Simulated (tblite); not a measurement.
## C₅H₇FSn: saddle-point search

The run: saddle-point search of C₅H₇FSn. Method and program: GFN2-xTB saddle search (eigenvector following) and harmonic vibrations, gas phase (tblite 0.8.0).

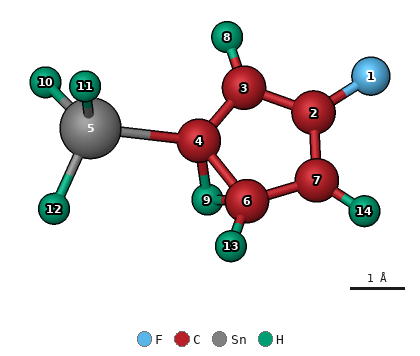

Figure 1. The structure as given in the input (ball-and-stick view, seen at a tilt; atoms are numbered from 1 in the order of the input). Sticks mark near contacts. Bond lengths as drawn: C–C 1.38 to 1.50 Å, C–F 1.35 Å, C–H 1.07 to 1.29 Å, C–Sn 2.12 Å and H–Sn 1.65 to 1.66 Å.

**Input file**
```
{"job": {"xc": "GFN2-xTB", "basis": "xTB", "kind": "saddle"}, "charge": 0, "multiplicity": 1}
F      1.186777     2.391738     1.992650
C      0.915236     1.381618     1.146887
C     -0.357560     1.033646     0.738529
C     -0.245297    -0.034054    -0.165760
Sn    -1.801981    -1.315997    -0.818224
C      1.221330    -0.316608    -0.281993
C      1.880953     0.576968     0.558274
H     -1.273200     1.500194     1.046078
H      0.507317     0.305654    -1.151463
H     -3.152070    -0.442324    -1.203990
H     -2.184195    -2.416433     0.352224
H     -1.283754    -2.124816    -2.171020
H      1.645934    -1.184694    -0.753940
H      2.940510     0.645107     0.711749
```

The first line tells a small driver script what to run in tblite; the rest is the geometry in Å.

Machine: 1 CPU thread, shared host.

Launch command:
```bash
OMP_NUM_THREADS=1 python <driver script> task.json out
```

**Output**
```
step      E/eV     max force
  0    -571.19093   0.0276
  1    -571.19123   0.0088
  2    -571.19123   0.0000
lowest wavenumbers (cm-1): -1140.6 62.3 120.2 130.5 252.6 319.1
```

**Trajectory as extended XYZ (Å, eV, eV/Å), 3 frames, from step=0 to step=2**
```
14
Properties=species:S:1:pos:R:3:forces:R:3 step=0 energy=-571.19093
F     1.1868    2.3917    1.9927    0.0100   0.0020   0.0070
C     0.9152    1.3816    1.1469   -0.0030   0.0020  -0.0040
C    -0.3576    1.0336    0.7385   -0.0060  -0.0050  -0.0120
C    -0.2453   -0.0341   -0.1658   -0.0070  -0.0120   0.0040
Sn   -1.8020   -1.3160   -0.8182    0.0180   0.0200  -0.0060
C     1.2213   -0.3166   -0.2820   -0.0110   0.0020  -0.0110
C     1.8810    0.5770    0.5583   -0.0060  -0.0010  -0.0030
H    -1.2732    1.5002    1.0461    0.0030   0.0030   0.0040
H     0.5073    0.3057   -1.1515    0.0000  -0.0080  -0.0030
H    -3.1521   -0.4423   -1.2040    0.0030   0.0030   0.0140
H    -2.1842   -2.4164    0.3522   -0.0050  -0.0040  -0.0080
H    -1.2838   -2.1248   -2.1710    0.0040  -0.0080   0.0080
H     1.6459   -1.1847   -0.7539    0.0030   0.0020   0.0010
H     2.9405    0.6451    0.7117   -0.0030   0.0030   0.0090
14
Properties=species:S:1:pos:R:3:forces:R:3 step=1 energy=-571.19123
F     1.1828    2.4027    1.9807    0.0000  -0.0010  -0.0010
C     0.9122    1.3876    1.1402    0.0020  -0.0020  -0.0010
C    -0.3587    1.0400    0.7257    0.0010  -0.0010  -0.0010
C    -0.2430   -0.0364   -0.1681    0.0020   0.0020   0.0010
Sn   -1.8006   -1.3151   -0.8192   -0.0080  -0.0020  -0.0020
C     1.2233   -0.3237   -0.2724   -0.0010   0.0010   0.0010
C     1.8794    0.5750    0.5649   -0.0010   0.0010   0.0010
H    -1.2747    1.5119    1.0243    0.0020  -0.0010  -0.0010
H     0.5151    0.2919   -1.1524    0.0000   0.0000   0.0010
H    -3.1610   -0.4353   -1.1513    0.0070  -0.0050   0.0020
H    -2.1584   -2.4468    0.3299    0.0010   0.0040  -0.0050
H    -1.3039   -2.0971   -2.1961   -0.0020   0.0020   0.0040
H     1.6497   -1.1965   -0.7341   -0.0010   0.0020   0.0010
H     2.9377    0.6417    0.7278   -0.0020   0.0000   0.0000
14
Properties=species:S:1:pos:R:3:forces:R:3 step=2 energy=-571.19123
F     1.1827    2.4024    1.9809    0.0000   0.0000   0.0000
C     0.9122    1.3875    1.1403    0.0000   0.0000   0.0000
C    -0.3586    1.0398    0.7258    0.0000   0.0000   0.0000
C    -0.2429   -0.0364   -0.1682    0.0000   0.0000   0.0000
Sn   -1.8007   -1.3150   -0.8192    0.0000   0.0000   0.0000
C     1.2234   -0.3236   -0.2726    0.0000   0.0000   0.0000
C     1.8794    0.5751    0.5649    0.0000   0.0000   0.0000
H    -1.2746    1.5115    1.0244    0.0000   0.0000   0.0000
H     0.5151    0.2921   -1.1524    0.0000   0.0000   0.0000
H    -3.1602   -0.4357   -1.1516    0.0000   0.0000   0.0000
H    -2.1589   -2.4460    0.3296    0.0000   0.0000   0.0000
H    -1.3042   -2.0974   -2.1954    0.0000   0.0000   0.0000
H     1.6498   -1.1962   -0.7343    0.0000   0.0000   0.0000
H     2.9376    0.6419    0.7278    0.0000   0.0000   0.0000
```

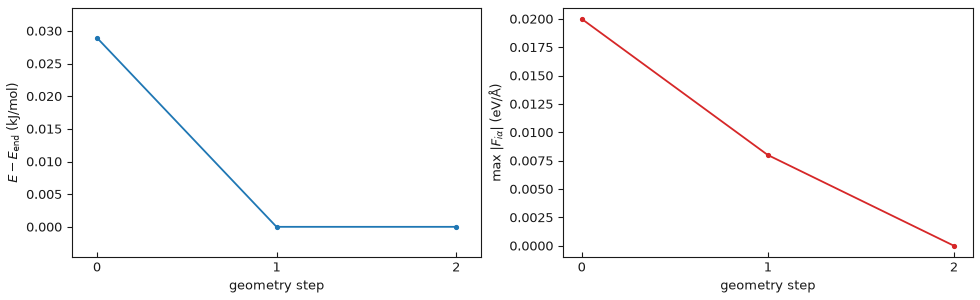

Figure 2. Progress of the saddle-point search, step by step (steps are counted from 0).

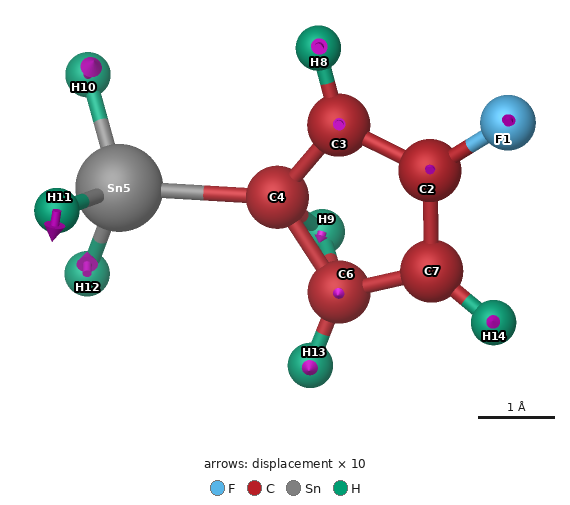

Figure 3. The starting structure with the displacements as pink arrows, magnified 10 times (ball-and-stick view, seen at a tilt). The two geometries are laid on each other by the best rigid fit. The energy falls by 0.03 kJ/mol in 2 geometry steps. Largest force component: 0.02 eV/Å at the start, under 0.0001 eV/Å at the end. H10 moves most after the best rigid fit: 0.053 Å. Largest moves by element: H 0.053 Å, F 0.016 Å, C 0.014 Å, Sn 0.002 Å. (Atoms are counted from 1 in the order of the input.)

**Results in brief**

```tsv
quantity	value
outcome	converged
total energy	−571.1912 eV
point group	C1
wall time	2.1 s
peak memory	0.19 GiB
```

Hardware used: one thread of Arm Neoverse V1. The machine was shared with other jobs.
